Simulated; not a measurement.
Run report: AlH3, geometry relaxation

AlH3, SMILES [AlH3], computed with HF/STO-3G, RHF.

The geometry comes from this level: PBE0-D4/def2-TZVP. Figures and captions count atoms from 1; the log counts them from 0 in places.

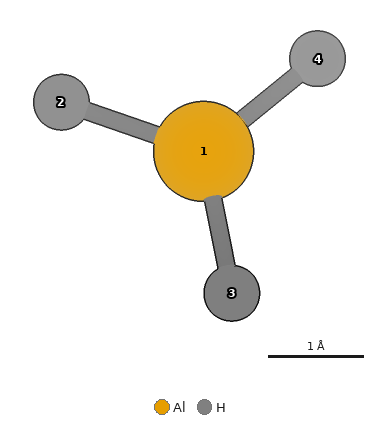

The starting structure (ball-and-stick view, seen at a tilt; atoms are numbered from 1 in the order of the input). Sticks mark near contacts. Bond lengths as drawn: Al–H 1.59 Å.

The input
```yaml
crystal:
  periodic: [false, false, false]
  atoms:
    - symbol: Al
      position_ang: [0.013700, -0.014800, -0.005100]
    - symbol: H
      position_ang: [0.633200, 0.670900, 1.283600]
    - symbol: H
      position_ang: [-1.340800, -0.832000, 0.105100]
    - symbol: H
      position_ang: [0.749400, 0.115700, -1.403900]
basis:
  gaussian:
    orbitals: STO-3G
hamiltonian:
  xc: hf
relax:
  f_tol: 0.002
output: {orbitals: {seedname: orbitals}}
```

Machine: 1 thread of Arm Neoverse V1, 24 GiB of memory available, shared host.

Run as:
```bash
dft run in.yaml --threads 1 --pin off --max-ram 3480MiB --events-out events.jsonl --progress --plain --runs-dir runs
```

What the program printed
```
The last accepted step is kept in runs//last_step.txt (removed where the run ends without a failure and the disk answers)
Functional definition: HF
  name "HF"
  exchange = exact_x
  correlation = 0
143 factors; integrals over basis functions are off by at most 6.8e-6 eV
mean field evaluation 1: about -6549.5052 eV, gradient 1.2e1 eV
mean field evaluation 2: about -6549.5006 eV, gradient 1.2e1 eV
mean field evaluation 4: about -6550.1323 eV, gradient 4.9e-1 eV
mean field evaluation 8: about -6550.1333 eV, gradient 9.6e-6 eV
mean field -6550.13325414 eV, -240.7129572498 hartree, gradient 1.5e-5 eV, S^2 0.000000; 0 other end points of the search recorded, 0 dependent functions left out
the calculation of the forces begins
reference -6550.13325414 eV, -240.7129572498 hartree; 8, 8 occupied and 4, 4 virtual orbitals, 143 factors
relax step   1: F+E_penalty+E_count = -6550.13325414 eV  Δ(F+E_penalty+E_count) = +0.000e0 eV  max|allowed force component| = 2.127e0 eV/Å  Δτ_max = 0.0000 Å  (20 SCF iters, accepted)
these checks for a lower state are left out or cut short: starts, cluster_reference, orbital_swaps, neighbouring_geometries, increment
143 factors; integrals over basis functions are off by at most 7.6e-6 eV
mean field -6550.47857824 eV, -240.7256476766 hartree, gradient 3.3e-5 eV, S^2 0.000000; 0 other end points of the search recorded, 0 dependent functions left out
the calculation of the forces begins
reference -6550.47857824 eV, -240.7256476766 hartree; 8, 8 occupied and 4, 4 virtual orbitals, 143 factors
relax step   2: F+E_penalty+E_count = -6550.47857824 eV  Δ(F+E_penalty+E_count) = -3.453e-1 eV  max|allowed force component| = 1.072e0 eV/Å  Δτ_max = 0.1519 Å  (14 SCF iters, accepted)
these checks for a lower state are left out or cut short: starts, cluster_reference, orbital_swaps, neighbouring_geometries, increment
143 factors; integrals over basis functions are off by at most 7.5e-6 eV
mean field evaluation 16: about -6550.5592 eV, gradient 2.2e-3 eV
mean field -6550.55351771 eV, -240.7284016512 hartree, gradient 1.7e-5 eV, S^2 0.000000; 0 other end points of the search recorded, 0 dependent functions left out
the calculation of the forces begins
reference -6550.55351771 eV, -240.7284016512 hartree; 8, 8 occupied and 4, 4 virtual orbitals, 143 factors
relax step   3: F+E_penalty+E_count = -6550.55351771 eV  Δ(F+E_penalty+E_count) = -7.494e-2 eV  max|allowed force component| = 8.699e-2 eV/Å  Δτ_max = 0.0388 Å  (14 SCF iters, accepted)
these checks for a lower state are left out or cut short: starts, cluster_reference, orbital_swaps, neighbouring_geometries, increment
143 factors; integrals over basis functions are off by at most 7.5e-6 eV
mean field -6550.55405457 eV, -240.7284213805 hartree, gradient 1.9e-5 eV, S^2 0.000000; 0 other end points of the search recorded, 0 dependent functions left out
the calculation of the forces begins
reference -6550.55405457 eV, -240.7284213805 hartree; 8, 8 occupied and 4, 4 virtual orbitals, 143 factors
relax step   4: F+E_penalty+E_count = -6550.55405457 eV  Δ(F+E_penalty+E_count) = -5.369e-4 eV  max|allowed force component| = 6.595e-3 eV/Å  Δτ_max = 0.0037 Å  (15 SCF iters, accepted)
these checks for a lower state are left out or cut short: starts, cluster_reference, orbital_swaps, neighbouring_geometries, increment
143 factors; integrals over basis functions are off by at most 7.5e-6 eV
mean field -6550.55405763 eV, -240.7284214927 hartree, gradient 6.5e-6 eV, S^2 0.000000; 0 other end points of the search recorded, 0 dependent functions left out
the calculation of the forces begins
reference -6550.55405763 eV, -240.7284214927 hartree; 8, 8 occupied and 4, 4 virtual orbitals, 143 factors
relax step   5: F+E_penalty+E_count = -6550.55405763 eV  Δ(F+E_penalty+E_count) = -3.054e-6 eV  max|allowed force component| = 2.922e-3 eV/Å  Δτ_max = 0.0004 Å  (10 SCF iters, accepted)
these checks for a lower state are left out or cut short: starts, cluster_reference, orbital_swaps, neighbouring_geometries, increment
143 factors; integrals over basis functions are off by at most 7.5e-6 eV
mean field evaluation 32: about -6550.5541 eV, gradient 1.1e-6 eV
mean field -6550.55405836 eV, -240.7284215198 hartree, gradient 1.1e-6 eV, S^2 0.000000; 0 other end points of the search recorded, 0 dependent functions left out
the calculation of the forces begins
reference -6550.55405836 eV, -240.7284215198 hartree; 8, 8 occupied and 4, 4 virtual orbitals, 143 factors
relax step   6: F+E_penalty+E_count = -6550.55405836 eV  Δ(F+E_penalty+E_count) = -7.357e-7 eV  max|allowed force component| = 4.608e-6 eV/Å  Δτ_max = 0.0003 Å  (10 SCF iters, accepted)
```

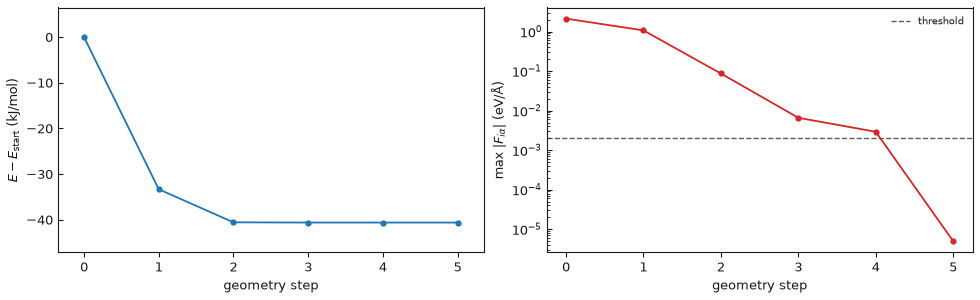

Progress of the relaxation, step by step (the first geometry is step 0 here and step 1 in the log).

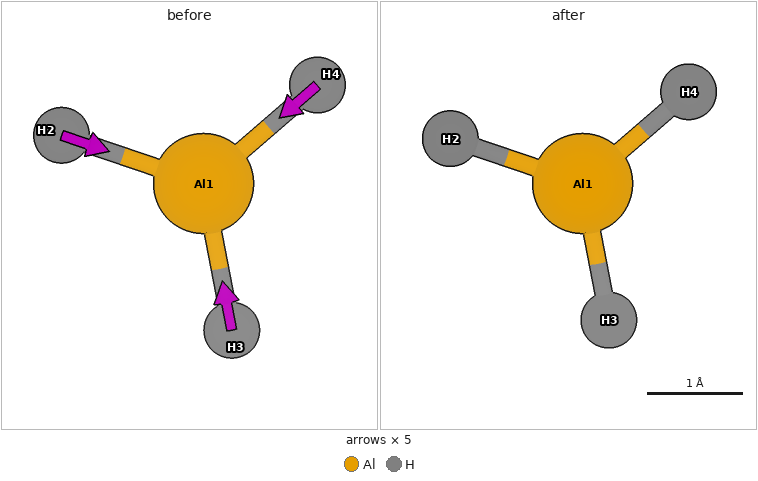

Before (left) and after (right) the relaxation, at one scale (ball-and-stick view, seen on its broad side). The pink arrows give the displacements, magnified 5 times. After 5 geometry steps the energy has fallen by 40.6 kJ/mol. Largest force component: 2.1 eV/Å at the start, under 0.0001 eV/Å at the end. The largest moves after the best rigid fit, 0.11 Å, are those of H2, H3 and H4. Al stays in place. Distances before and after: Al1–H2 1.586 → 1.476 Å. (Atoms are counted from 1 in the order of the input.)

```
143 factors; integrals over basis functions are off by at most 7.5e-6 eV
mean field -6550.55405836 eV, -240.7284215198 hartree, gradient 1.1e-6 eV, S^2 0.000000; 1 other end points of the search recorded, 0 dependent functions left out
the calculation of the forces begins
reference -6550.55405836 eV, -240.7284215198 hartree; 8, 8 occupied and 4, 4 virtual orbitals, 143 factors
Total energy: -6550.55405836 eV, -240.7284215198 hartree
Atom 0 at     0.013875    -0.015050    -0.005075 Å, force    -0.000000    -0.000001     0.000003 eV/Å
Atom 1 at     0.590441     0.623674     1.194714 Å, force    -0.000002    -0.000002    -0.000005 eV/Å
Atom 2 at    -1.247451    -0.775593     0.097501 Å, force     0.000004     0.000002    -0.000001 eV/Å
Atom 3 at     0.698635     0.106769    -1.307440 Å, force    -0.000002    -0.000000     0.000003 eV/Å
Dipole moment:     0.000000     0.000000    -0.000000 e Å
```

Trajectory as extended XYZ (Å, eV, eV/Å), 6 frames, from step=1 to step=6
```
4
Properties=species:S:1:pos:R:3:forces:R:3 step=1 energy=-6550.13325
Al    0.0137   -0.0148   -0.0051    0.0034  -0.0036  -0.0005
H     0.6332    0.6709    1.2836   -0.9424  -1.0418  -1.9594
H    -1.3408   -0.8320    0.1051    2.0585   1.2430  -0.1675
H     0.7494    0.1157   -1.4039   -1.1195  -0.1977   2.1275
4
Properties=species:S:1:pos:R:3:forces:R:3 step=2 energy=-6550.47858
Al    0.0141   -0.0154   -0.0050   -0.0031   0.0025   0.0010
H     0.5738    0.6054    1.1602    0.4748   0.5243   0.9868
H    -1.2113   -0.7536    0.0945   -1.0360  -0.6261   0.0844
H     0.6789    0.1034   -1.2700    0.5644   0.0993  -1.0721
4
Properties=species:S:1:pos:R:3:forces:R:3 step=3 energy=-6550.55352
Al    0.0137   -0.0147   -0.0052    0.0020  -0.0036   0.0011
H     0.5891    0.6220    1.1918    0.0376   0.0436   0.0794
H    -1.2442   -0.7738    0.0973   -0.0844  -0.0493   0.0065
H     0.6970    0.1064   -1.3042    0.0449   0.0093  -0.0870
4
Properties=species:S:1:pos:R:3:forces:R:3 step=4 energy=-6550.55405
Al    0.0142   -0.0156   -0.0049   -0.0041   0.0066  -0.0015
H     0.5903    0.6239    1.1947    0.0010  -0.0026  -0.0002
H    -1.2476   -0.7754    0.0975    0.0021  -0.0017   0.0005
H     0.6985    0.1070   -1.3075    0.0010  -0.0023   0.0013
4
Properties=species:S:1:pos:R:3:forces:R:3 step=5 energy=-6550.55406
Al    0.0140   -0.0153   -0.0050   -0.0018   0.0029  -0.0007
H     0.5904    0.6238    1.1947    0.0007  -0.0009   0.0003
H    -1.2475   -0.7755    0.0975    0.0005  -0.0010   0.0002
H     0.6986    0.1069   -1.3075    0.0007  -0.0010   0.0001
4
Properties=species:S:1:pos:R:3:forces:R:3 step=6 energy=-6550.55406
Al    0.0139   -0.0150   -0.0051    0.0000   0.0000   0.0000
H     0.5904    0.6237    1.1947    0.0000   0.0000   0.0000
H    -1.2475   -0.7756    0.0975    0.0000   0.0000   0.0000
H     0.6986    0.1068   -1.3074    0.0000   0.0000   0.0000
```

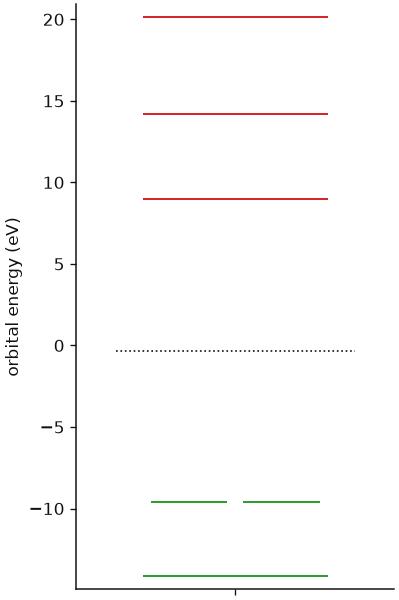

Orbital energies near the frontier; the dotted line parts filled from empty levels, and levels within 0.02 eV of each other stand side by side. Highest filled −9.59 eV, lowest empty 8.96 eV, 18.55 eV apart.

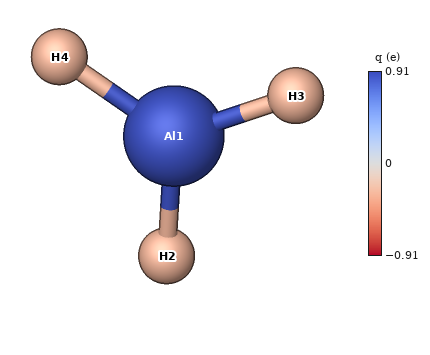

Mulliken charges, as the colour of each atom (ball-and-stick view, seen at a tilt; atoms are numbered from 1 in the order of the input; Mulliken charges depend strongly on the basis). By element: Al +0.87 and H −0.29 e.

Results in brief

```json
{"quantity": "outcome", "value": "converged"}
{"quantity": "total energy", "value": "−240.728422 hartree"}
{"quantity": "basis functions", "value": "12"}
{"quantity": "largest force", "value": "0.000 eV/Å"}
{"quantity": "SCF solution under orbital rotations", "value": "stable"}
{"quantity": "HOMO", "value": "−9.59 eV"}
{"quantity": "LUMO", "value": "8.96 eV"}
{"quantity": "dipole moment", "value": "0.00 D"}
{"quantity": "wall time", "value": "0.59 s"}
{"quantity": "peak memory", "value": "0.082 GiB"}
```
